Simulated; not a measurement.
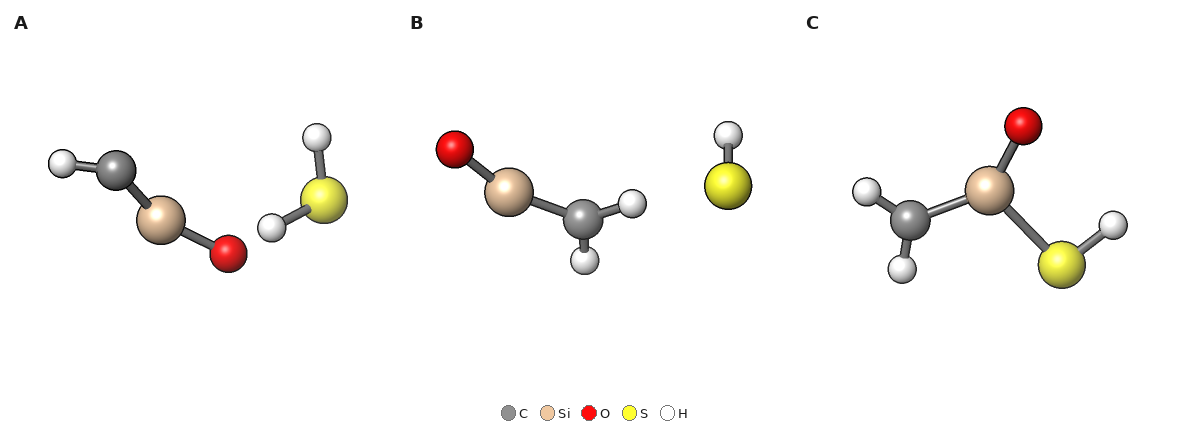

3 stationary structures of one formula. The species has charge −1 and is a spin singlet. Geometries: PBE-D4/def2-SVPD. Electronic energies: PBE-D4/def2-SVPD, without zero-point energy. No frequency run is at hand to confirm each as a minimum. Each is one conformer, not always the lowest.

Question: Which is lowest in energy, and by how much?

Answer: C is lowest (Cs); B lies 223.2 kJ/mol above it (C1), A lies 281.7 kJ/mol above it (C1).

Time and hardware: 3 timed runs behind this (inputs of 7 atoms) took 17 to 78 s of wall time each, on 2 threads of Arm Neoverse V1. The hosts were shared, and the program was a development build.
